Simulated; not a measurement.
# Simulated STM of Rh(100)-p(2x2)-Na surface alloy

Wanted: filled- and empty-state images of Rh(100)-p(2x2)-Na surface alloy.

Calculated with an electronic-structure code; plane-wave DFT, PBE-D3(BJ), built-in PAW, in the first sound run; inputs show where later runs differ.

## 1. Starting point

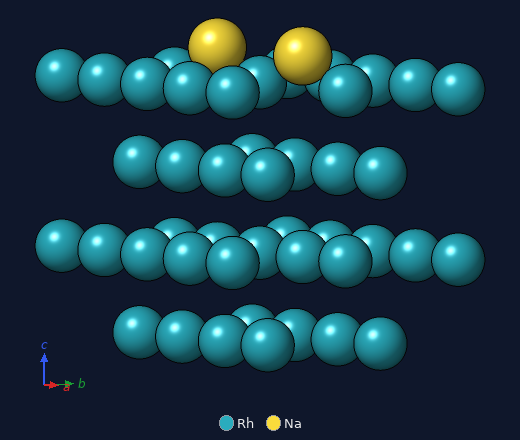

The cell as given, from the side, with the c axis up (rhodium blue, sodium yellow). 2×1×1 cells are drawn. Some periodic images of atoms are drawn too.

The cell holds 16 atoms: 15 Rh and 1 Na. Cell: a = 5.374 Å, b = 5.374 Å, c = 23.384 Å, α = 90.0°, β = 90.0°, γ = 90.0°. Vacuum lies along c.

## 2. Relaxation

The structure is relaxed first, because levels and dipoles at a surface follow the positions of the outer atoms.

The input, input.yaml:

```yaml
crystal:
  lattice:
    - [5.374011537, 0.0, 0.0]
    - [0.0, 5.374011537, 0.0]
    - [0.0, 0.0, 23.384]
  atoms:
    - { symbol: Rh, position: [0.25, 0.25, 0.3634964078] }
    - { symbol: Rh, position: [0.25, 0.75, 0.3634964078] }
    - { symbol: Rh, position: [0.75, 0.25, 0.3634964078] }
    - { symbol: Rh, position: [0.75, 0.75, 0.3634964078] }
    - { symbol: Rh, position: [0.0, 0.0, 0.444748546] }
    - { symbol: Rh, position: [0.0, 0.5, 0.444748546] }
    - { symbol: Rh, position: [0.5, 0.0, 0.444748546] }
    - { symbol: Rh, position: [0.5, 0.5, 0.444748546] }
    - { symbol: Rh, position: [0.25, 0.25, 0.5260006842] }
    - { symbol: Rh, position: [0.25, 0.75, 0.5260006842] }
    - { symbol: Rh, position: [0.75, 0.25, 0.5260006842] }
    - { symbol: Rh, position: [0.75, 0.75, 0.5260006842] }
    - { symbol: Rh, position: [0.0, 0.0, 0.6072528224] }
    - { symbol: Rh, position: [0.0, 0.5, 0.6072528224] }
    - { symbol: Rh, position: [0.5, 0.0, 0.6072528224] }
    - { symbol: Na, position: [0.5, 0.5, 0.6365035922] }
kpoints:
  mp_grid: { grid: [5, 5, 1] }
hamiltonian:
  xc: pbe
  dispersion: d3bj
scf:
  occupations: { method: fermi_dirac, width: 0.1 }
  convergence: { dr2_threshold: 1.0e-08 }
efield:
  axis: 3
  dipole_correction: true
  ramp_position: 0.97
  ramp_width: 0.06
relax:
  f_tol: 0.015
  max_steps: 90
  constraints: [{ sites: [0, 1, 2, 3, 4, 5, 6, 7] }]
output:
  write_potential: true
  write_density: true
  volumetric_format: npy
```

Run with:

```
dft run input.yaml --threads 4 --pin off --max-ram 6144MiB --backend cpu --events-out ev --progress --plain --runs-dir out
```

Numbers of over 12 decimals in the logs are rounded to 6 here.

Log:

```text
Engine: dft, x86_64-unknown-linux-gnu
Pseudopotentials: kind: paw
Pseudopotential: Rh, paw, valence charge 17, recommended cutoff 420 eV (normal), Rh.paw
Pseudopotential: Na, paw, valence charge 9, recommended cutoff 420 eV (normal), Na.paw
Functional definition: PBE
  parameter kappa = 0.804
  parameter beta = 0.066725
  exchange = pbe_x(kappa = kappa, mu = beta*pi^2/3)
  correlation = pbe_c(beta = beta)
Crystal: 16 atoms, lattice volume = 675.330 Å³
Basis set: ecut = 420 eV, 13135 PW (Γ), exchange–correlation on 72×72×320 points (8 copies of the dense FFT grid, shifted against one another)
Bands: 159, of which v1, the nominal top of the filled ones, is band 132 counted from 1 (131 counted from 0)
Symmetry: 8 space group operations
Space group: P4mm (ITA 99), of the structure as read, at distance tolerance 8.8e-5 Å
k-points: 6 of 25
Non-local potential: Rh, projectors of the file, l = 0: 3, l = 1: 2, l = 2: 2, l = 3: 1
Non-local potential: Na, projectors of the file, l = 0: 3, l = 1: 2, l = 2: 1
PAW form: soft (Blöchl's): semilocal exchange-correlation on the pseudo side does not see the compensation charge
PAW one-centre angular grid: Rh, 590 points (default); XC on 64 Gauss nodes
PAW one-centre angular grid: Na, 110 points (default); XC on 64 Gauss nodes
Initial density: superposition of atomic densities (neutral atoms: chi_scale 0, normalization atom), corrected by the library's trained network
Initial wavefunctions: pseudopotential atomic-orbital guess
Functional: x = pbe(κ = 0.804, μ = 0.219515), c = pbe(β = 0.066725)
SCF iter   1: F=—  HF=-97529.002677 eV  |F-HF|=—  |Δ(HF+E_count)|=         —  Δρ=7.37e-3  dr2=2.44e0  ethr=1.77e-3  p=0.129 e·Å  D=3.47e-2 V/Å  ΔV_dip=-0.81 eV  dr2_dipole=5.94e-1  V_vac-E_F(+/−)=3.92/4.73 eV  ⟨swp⟩=8.0  Hψ=3926  notcnv=0  defer=15
efield: sawtooth ramp at fractional position 0.9700 (set: `efield.ramp_position`, or a place that a band, a saddle search or an elastic batch's reference lends), width 0.0600; the density the first Hamiltonian is built on has a dipole p = 0.129 e·Å; the dipole correction subtracts the counter field D = 3.47e-2 V/Å, which shifts the + side's vacuum level by -0.81 eV against the − side's; the planar-averaged density in the ramp window peaks in size at 1.3e-5 e/Å³
preconditioner: auto → LDOS  [metal: Δε(μ)=0.011 eV  Ē_g=5.934 eV  σ=0.100 eV  W_gap=0.03  n_scr=128 (ndim 8)  ℏωp=17.0 eV  f_vac=0.605  D(μ)=24.75/eV (n_scr^D=182)  β→1.0]
SCF iter   2: F=—  HF=-97528.974043 eV  |F-HF|=—  |Δ(HF+E_count)|=   2.86e-2  Δρ=2.75e-3  dr2=5.21e-2  ethr=9.26e-4  p=0.156 e·Å  D=4.18e-2 V/Å  ΔV_dip=-0.98 eV  dr2_dipole=3.67e-3  V_vac-E_F(+/−)=4.06/5.04 eV  ⟨swp⟩=2.0  Hψ=1142  notcnv=0  defer=31
SCF iter   3: F=—  HF=-97528.974070 eV  |F-HF|=—  |Δ(HF+E_count)|=   2.77e-5  Δρ=1.33e-3  dr2=1.85e-2  ethr=1.97e-5  p=0.152 e·Å  D=4.08e-2 V/Å  ΔV_dip=-0.95 eV  dr2_dipole=3.24e-6  V_vac-E_F(+/−)=4.04/5.00 eV  ⟨swp⟩=3.2  Hψ=2218  notcnv=0  defer=31
SCF iter   4: F=—  HF=-97528.971022 eV  |F-HF|=—  |Δ(HF+E_count)|=   3.05e-3  Δρ=2.49e-4  dr2=5.45e-4  ethr=7.00e-6  p=0.153 e·Å  D=4.09e-2 V/Å  ΔV_dip=-0.96 eV  dr2_dipole=2.79e-6  V_vac-E_F(+/−)=4.07/5.02 eV  ⟨swp⟩=2.2  Hψ=1476  notcnv=0  defer=31
SCF iter   5: F=—  HF=-97528.971156 eV  |F-HF|=—  |Δ(HF+E_count)|=   1.34e-4  Δρ=9.66e-5  dr2=2.11e-4  ethr=2.07e-7  p=0.152 e·Å  D=4.08e-2 V/Å  ΔV_dip=-0.95 eV  dr2_dipole=1.85e-6  V_vac-E_F(+/−)=4.08/5.03 eV  ⟨swp⟩=2.7  Hψ=1838  notcnv=0  defer=31
SCF iter   6: F=—  HF=-97528.971142 eV  |F-HF|=—  |Δ(HF+E_count)|=   1.37e-5  Δρ=3.72e-5  dr2=1.53e-5  ethr=8.01e-8  p=0.152 e·Å  D=4.07e-2 V/Å  ΔV_dip=-0.95 eV  dr2_dipole=2.13e-8  V_vac-E_F(+/−)=4.08/5.04 eV  ⟨swp⟩=2.3  Hψ=1332  notcnv=0  defer=31
SCF iter   7: F=—  HF=-97528.970716 eV  |F-HF|=—  |Δ(HF+E_count)|=   4.26e-4  Δρ=1.41e-5  dr2=1.74e-6  ethr=5.81e-9  p=0.152 e·Å  D=4.07e-2 V/Å  ΔV_dip=-0.95 eV  dr2_dipole=3.21e-12  V_vac-E_F(+/−)=4.09/5.04 eV  ⟨swp⟩=2.5  Hψ=1653  notcnv=0  defer=31
SCF iter   8: F=—  HF=-97528.970719 eV  |F-HF|=—  |Δ(HF+E_count)|=   2.99e-6  Δρ=5.81e-6  dr2=3.36e-7  ethr=6.58e-10  p=0.152 e·Å  D=4.07e-2 V/Å  ΔV_dip=-0.95 eV  dr2_dipole=4.03e-9  V_vac-E_F(+/−)=4.09/5.04 eV  ⟨swp⟩=2.7  Hψ=1591  notcnv=0  defer=29
SCF iter   9: F=—  HF=-97528.970720 eV  |F-HF|=—  |Δ(HF+E_count)|=   3.70e-7  Δρ=1.71e-6  dr2=5.04e-8  ethr=1.27e-10  p=0.152 e·Å  D=4.07e-2 V/Å  ΔV_dip=-0.95 eV  dr2_dipole=4.05e-9  V_vac-E_F(+/−)=4.09/5.04 eV  ⟨swp⟩=2.2  Hψ=1393  notcnv=0  defer=29
SCF iter  10: F=-97528.970720 eV  HF=-97528.970720 eV  |F-HF|=9.17e-8  |Δ(HF+E_count)|=   8.72e-8  Δρ=9.11e-7  dr2=5.08e-9  ethr=3.79e-12  p=0.152 e·Å  D=4.07e-2 V/Å  ΔV_dip=-0.95 eV  dr2_dipole=1.25e-10  V_vac-E_F(+/−)=4.09/5.04 eV  ⟨swp⟩=10.0  Hψ=6628  notcnv=0
SCF 1 converged in 10 iterations: F = -97528.970720 eV  dr2 = 5.08e-9
  greatest PAW one-centre occupation: 1.000 electrons in one spin orbital (limit 2), on the Rh atom at site 7 (counted from 0), in its partial waves of l = 0
relax step   1: F+E_penalty+E_count = -97528.97071991 eV  Δ(F+E_penalty+E_count) = +0.000e0 eV  max|allowed force component| = 9.515e-1 eV/Å  Δτ_max = 0.0000 Å  (10 SCF iters, accepted)
Initial density: handed on by an earlier stage of this run
Initial wavefunctions: those handed on with the density
SCF iter   1: F=—  HF=-97529.280575 eV  |F-HF|=—  |Δ(HF+E_count)|=         —  Δρ=1.57e-2  dr2=8.93e0  ethr=3.10e-3  p=0.152 e·Å  D=4.07e-2 V/Å  ΔV_dip=-0.95 eV  dr2_dipole=2.79e0  V_vac-E_F(+/−)=4.04/4.99 eV  ⟨swp⟩=5.0  Hψ=2165  notcnv=0  defer=22
efield: sawtooth ramp at fractional position 0.9700 (set: `efield.ramp_position`, or a place that a band, a saddle search or an elastic batch's reference lends), width 0.0600; the density the first Hamiltonian is built on has a dipole p = 0.152 e·Å; the dipole correction subtracts the counter field D = 4.07e-2 V/Å, which shifts the + side's vacuum level by -0.95 eV against the − side's; the planar-averaged density in the ramp window peaks in size at 1.1e-6 e/Å³
preconditioner: auto → LDOS  [metal: Δε(μ)=0.034 eV  Ē_g=6.086 eV  σ=0.100 eV  W_gap=0.08  n_scr=128 (ndim 8)  ℏωp=17.0 eV  f_vac=0.608  D(μ)=24.18/eV (n_scr^D=174)  β→1.0]
SCF iter   2: F=—  HF=-97529.151641 eV  |F-HF|=—  |Δ(HF+E_count)|=   1.29e-1  Δρ=6.13e-3  dr2=1.57e-1  ethr=3.10e-3  p=0.199 e·Å  D=5.33e-2 V/Å  ΔV_dip=-1.25 eV  dr2_dipole=1.15e-3  V_vac-E_F(+/−)=3.83/5.08 eV  ⟨swp⟩=2.0  Hψ=1156  notcnv=0  defer=30
[...]
SCF iter  10: F=-97529.177372 eV  HF=-97529.177372 eV  |F-HF|=2.15e-8  |Δ(HF+E_count)|=   1.44e-7  Δρ=4.65e-7  dr2=2.05e-9  ethr=3.79e-12  p=0.220 e·Å  D=5.90e-2 V/Å  ΔV_dip=-1.38 eV  dr2_dipole=4.94e-12  V_vac-E_F(+/−)=3.67/5.05 eV  ⟨swp⟩=9.3  Hψ=6289  notcnv=0
SCF 3 converged in 10 iterations: F = -97529.177372 eV  dr2 = 2.05e-9
relax step   3: F+E_penalty+E_count = -97529.17737173 eV  Δ(F+E_penalty+E_count) = -4.670e-2 eV  max|allowed force component| = 6.115e-2 eV/Å  Δτ_max = 0.1950 Å  (10 SCF iters, accepted)
SCF iter   1: F=—  HF=-97529.178407 eV  |F-HF|=—  |Δ(HF+E_count)|=         —  Δρ=2.88e-4  dr2=1.49e-3  ethr=2.90e-6  p=0.220 e·Å  D=5.90e-2 V/Å  ΔV_dip=-1.38 eV  dr2_dipole=2.90e-4  V_vac-E_F(+/−)=3.67/5.05 eV  ⟨swp⟩=2.2  Hψ=1695  notcnv=0  defer=31
efield: sawtooth ramp at fractional position 0.9700 (set: `efield.ramp_position`, or a place that a band, a saddle search or an elastic batch's reference lends), width 0.0600; the density the first Hamiltonian is built on has a dipole p = 0.220 e·Å; the dipole correction subtracts the counter field D = 5.90e-2 V/Å, which shifts the + side's vacuum level by -1.38 eV against the − side's; the planar-averaged density in the ramp window peaks in size at 5.6e-6 e/Å³
preconditioner: auto → LDOS  [metal: Δε(μ)=0.025 eV  Ē_g=6.008 eV  σ=0.100 eV  W_gap=0.06  n_scr=128 (ndim 8)  ℏωp=17.0 eV  f_vac=0.604  D(μ)=24.98/eV (n_scr^D=182)  β→1.0]
SCF iter   2: F=—  HF=-97529.178370 eV  |F-HF|=—  |Δ(HF+E_count)|=   3.66e-5  Δρ=1.42e-4  dr2=1.24e-4  ethr=5.66e-7  p=0.223 e·Å  D=5.97e-2 V/Å  ΔV_dip=-1.40 eV  dr2_dipole=1.17e-5  V_vac-E_F(+/−)=3.65/5.05 eV  ⟨swp⟩=2.0  Hψ=1584  notcnv=0  defer=32
SCF iter   3: F=—  HF=-97529.178373 eV  |F-HF|=—  |Δ(HF+E_count)|=   2.67e-6  Δρ=6.03e-5  dr2=4.18e-5  ethr=4.70e-8  p=0.223 e·Å  D=5.97e-2 V/Å  ΔV_dip=-1.40 eV  dr2_dipole=1.71e-6  V_vac-E_F(+/−)=3.65/5.05 eV  ⟨swp⟩=2.2  Hψ=1561  notcnv=0  defer=32
SCF iter   4: F=—  HF=-97529.177636 eV  |F-HF|=—  |Δ(HF+E_count)|=   7.37e-4  Δρ=1.94e-5  dr2=3.37e-6  ethr=1.58e-8  p=0.223 e·Å  D=5.98e-2 V/Å  ΔV_dip=-1.40 eV  dr2_dipole=9.12e-8  V_vac-E_F(+/−)=3.65/5.05 eV  ⟨swp⟩=2.2  Hψ=1348  notcnv=0  defer=32
SCF iter   5: F=—  HF=-97529.177873 eV  |F-HF|=—  |Δ(HF+E_count)|=   2.37e-4  Δρ=5.55e-6  dr2=3.78e-7  ethr=1.28e-9  p=0.223 e·Å  D=5.98e-2 V/Å  ΔV_dip=-1.40 eV  dr2_dipole=5.71e-10  V_vac-E_F(+/−)=3.65/5.05 eV  ⟨swp⟩=2.7  Hψ=1548  notcnv=0  defer=32
SCF iter   6: F=—  HF=-97529.177874 eV  |F-HF|=—  |Δ(HF+E_count)|=   6.68e-7  Δρ=1.60e-6  dr2=2.85e-8  ethr=1.43e-10  p=0.223 e·Å  D=5.98e-2 V/Å  ΔV_dip=-1.40 eV  dr2_dipole=1.25e-10  V_vac-E_F(+/−)=3.65/5.05 eV  ⟨swp⟩=2.0  Hψ=1326  notcnv=0  defer=32
SCF iter   7: F=-97529.177874 eV  HF=-97529.177874 eV  |F-HF|=1.73e-8  |Δ(HF+E_count)|=   9.25e-8  Δρ=6.52e-7  dr2=5.14e-9  ethr=3.79e-12  p=0.223 e·Å  D=5.98e-2 V/Å  ΔV_dip=-1.40 eV  dr2_dipole=3.55e-11  V_vac-E_F(+/−)=3.65/5.05 eV  ⟨swp⟩=10.2  Hψ=6563  notcnv=0
SCF 4 converged in 7 iterations: F = -97529.177874 eV  dr2 = 5.14e-9
relax step   4: F+E_penalty+E_count = -97529.17787410 eV  Δ(F+E_penalty+E_count) = -5.024e-4 eV  max|allowed force component| = 8.901e-3 eV/Å  Δτ_max = 0.0166 Å  (7 SCF iters, accepted)
NSCF: frozen V_eff on 6 k-points
the search or the solves at the SCF's close seem to have found levels that the self-consistency loop had missed (the run counts 1). By its estimate they hold under 1e-12 electrons; where the run keeps them, the occupations were computed again with them
WARN: The input density's exchange-correlation potential varies sharply where the density is thin. Do not read a vacuum level from v_tot or v_xc, or from such a field of the output density. On a cell that repeats whose density bears no net charge and no dipole along the vacuum's axis use v_es (v_loc + v_h of the components); under efield.dipole_correction with no amplitude use v_es + v_field, which holds any external [...]
SCF converged after 7 iterations
Free energy (F): -97529.177874 eV
Harris-Foulkes:  -97529.177874 eV  (|F-HF|=1.73e-8)
Internal energy: -97528.339475 eV  (E = F + TS)
E sigma→0 (E₀):  -97528.758674 eV
Entropy (-TS):   -0.838400 eV (-52.400 meV/atom)
Fermi energy:    4.038524 eV
Dipole field:    D = 0.059806 V/Å  (p = 0.223204 e·Å, saw-weighted, corrected)
Work function:   Φ+ = 3.6517 eV   Φ− = 5.0503 eV
Levels:          The Fermi level and band energies are counted from a zero that moves with the ramp; work functions are not
--- Per-component energies (eV) ---
  E_band       = -6069.761793
  E_kinetic    = 8710.080238
  E_local      = -421345.516105  (includes V_loc(G=0)·N_el)
  E_nonlocal   = 5452.370163
  E_hartree    = 204717.277903
  E_xc         = -3354.673436
  E_vxc        = -4210.686114  (∫ρ·V_xc dr)
  E_paw        = -54073.668115  (= ΣΔE_a)
  E_vpaw       = -4117.127960  (= ΣTr[D̂ρ^β])
  E_aug_tail   = 0.012828  (compensation charges beyond the density's cutoff)
  E_efield     = 0.006674  (sawtooth field / dipole correction)
  E_vefield    = 6.545171  (∫n·V_field dr)
  E_ewald      = 162372.745958
  E_disp       = -6.975584  (pairwise vdW)
  E_smearing   = -0.838400  (= −TS)
  E_closure    = -0.000000  (closes the sum)
  Σ components = -97529.177874   (vs F -97529.177874, Δ=0.00e0)
--- Forces (eV/Å), atoms counted from 1 ---
  atom   1  Rh    -0.00574636    -0.00574636     0.42782186
  atom   2  Rh    -0.00574636     0.00574636     0.42782186
  atom   3  Rh     0.00574636    -0.00574636     0.42782186
  atom   4  Rh     0.00574636     0.00574636     0.42782186
  atom   5  Rh     0.00000000     0.00000000    -0.58999589
  atom   6  Rh     0.00000000     0.00000000    -0.40426188
  atom   7  Rh    -0.00000000     0.00000000    -0.40426188
  atom   8  Rh     0.00000000     0.00000000    -0.30515126
  atom   9  Rh     0.00522737     0.00522737    -0.00356672
  atom  10  Rh     0.00522737    -0.00522737    -0.00356672
  atom  11  Rh    -0.00522737     0.00522737    -0.00356672
  atom  12  Rh    -0.00522737    -0.00522737    -0.00356672
  atom  13  Rh    -0.00000000     0.00000000     0.00890130
  atom  14  Rh    -0.00000000     0.00000000    -0.00254172
  atom  15  Rh     0.00000000     0.00000000    -0.00254172
  atom  16  Na    -0.00000000     0.00000000     0.00279744
  max |Σ_I F_I| component: 3.51e-5 eV/Å
--- Band table (eV; the first three rows and the last of 6) ---
  k-point 0: bands = [... 128 lower, 4.1863, 4.1993, 4.2344, 4.4476, 4.4476, 4.4666, 4.5623, 4.6482, ... 23 higher]
  k-point 1: bands = [... 128 lower, 4.1052, 4.1278, 4.1905, 4.2331, 4.2644, 4.4014, 4.4059, 4.4910, ... 23 higher]
  k-point 2: bands = [... 128 lower, 3.7409, 3.8128, 3.8494, 4.0310, 4.1073, 4.2034, 4.3315, 4.4017, ... 23 higher]
  k-point 5: bands = [... 128 lower, 3.4236, 3.5535, 3.6330, 3.6554, 3.6852, 3.7337, 3.8442, 3.8645, ... 23 higher]
--- Relaxed structure (4 steps of the walk, 4 accepted, 0 SCFs on fresh bases) ---
  F+E_penalty+E_count = -97529.17787410 eV   max|allowed force component| = 8.901e-3 eV/Å
  atoms:
    - { symbol: Rh, position: [0.25, 0.25, 0.363496] }
    - { symbol: Rh, position: [0.25, 0.75, 0.363496] }
    - { symbol: Rh, position: [0.75, 0.25, 0.363496] }
    - { symbol: Rh, position: [0.75, 0.75, 0.363496] }
    - { symbol: Rh, position: [0.0, 0.0, 0.444749] }
    - { symbol: Rh, position: [0.0, 0.5, 0.444749] }
    - { symbol: Rh, position: [0.5, 0.0, 0.444749] }
    - { symbol: Rh, position: [0.5, 0.5, 0.444749] }
    - { symbol: Rh, position: [0.252611, 0.252611, 0.526222] }
    - { symbol: Rh, position: [0.252611, 0.747389, 0.526222] }
    - { symbol: Rh, position: [0.747389, 0.252611, 0.526222] }
    - { symbol: Rh, position: [0.747389, 0.747389, 0.526222] }
    - { symbol: Rh, position: [0, 0.0, 0.603474] }
    - { symbol: Rh, position: [0, 0.5, 0.602254] }
    - { symbol: Rh, position: [0.5, 0.0, 0.602254] }
    - { symbol: Na, position: [0.5, 0.5, 0.650000] }
```

Wall time 65 s (4 threads of AMD EPYC 7B13 (Zen 3), shared host); peak memory 2.3 GiB; 4.2 min of CPU time.

Step by step:

```csv
step,energy less that of the first step (eV),largest force component (eV/Å)
1,0.0000,0.9515
2,-0.1599,0.3533
3,-0.2067,0.0612
4,-0.2072,0.0089
```

The run keeps the 8 symmetry operations that it works with, so distortions that break them were not tested.

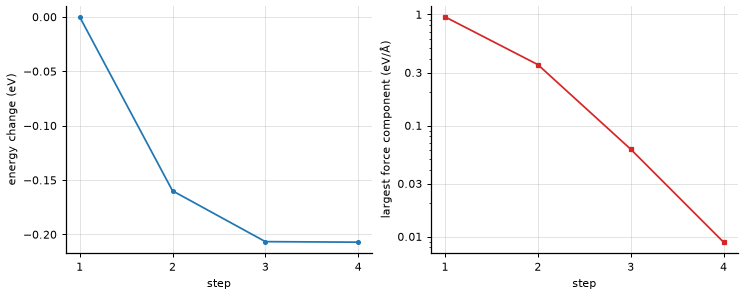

Energy and largest force along the relaxation.

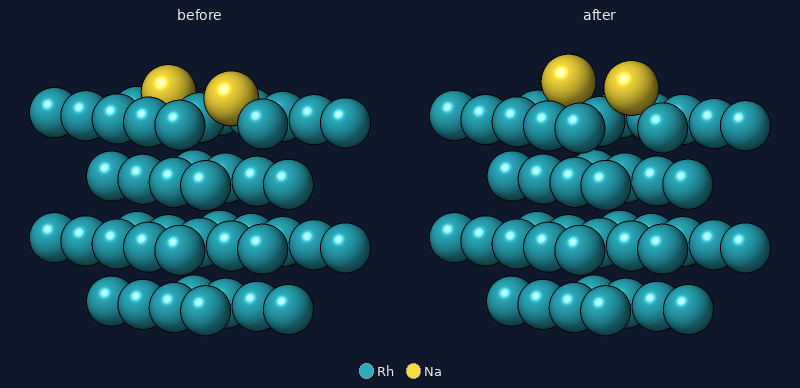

The structure before and after the relaxation, drawn at the same scale.

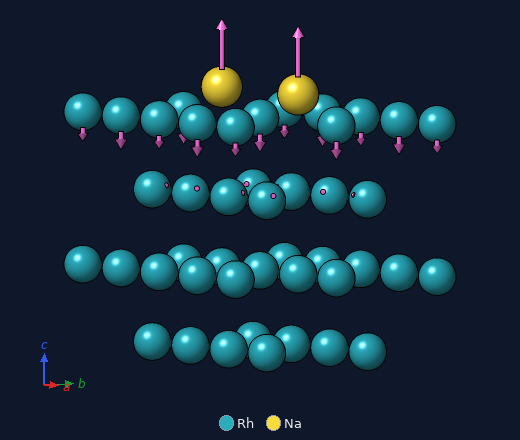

Displacements in the relaxation, exaggerated; the longest in the cell stands for 0.32 Å. 2×1×1 cells are drawn. Some periodic images of atoms are drawn too.

The atoms that moved most (Å):

```csv
atom,dx,dy,dz,length
Na16,0.000,0.000,0.316,0.316
Rh14,0.000,0.000,-0.117,0.117
Rh15,0.000,0.000,-0.117,0.117
Rh13,0.000,0.000,-0.088,0.088
Rh12,-0.014,-0.014,0.005,0.021
Rh10,0.014,-0.014,0.005,0.021
Rh11,-0.014,0.014,0.005,0.021
Rh9,0.014,0.014,0.005,0.021
```

This step gave:

- energy at zero smearing: -97528.7587 eV
- work function, upper face: 3.652 eV
- work function, lower face: 5.050 eV
- dipole along the normal: 0.2232 e·Å
- step between the vacuum levels: -1.399 eV

The relaxation took 4 steps and lowered the energy by 0.21 eV; the largest force on the free atoms ends at 0.0089 eV/Å.

The work function of the upper face is 3.65 eV.

(Continued in part 2 of 3.)

[Logs are printed without paths, hosts, clocks, repeated set-up lines and the standing remarks that a program may print on its own settings, such as how far it seeks lower states.]

[Hosts, paths, dates, database ids (printed as entryN), source tags and the programs' standing remarks are cut or masked in the printed files.]
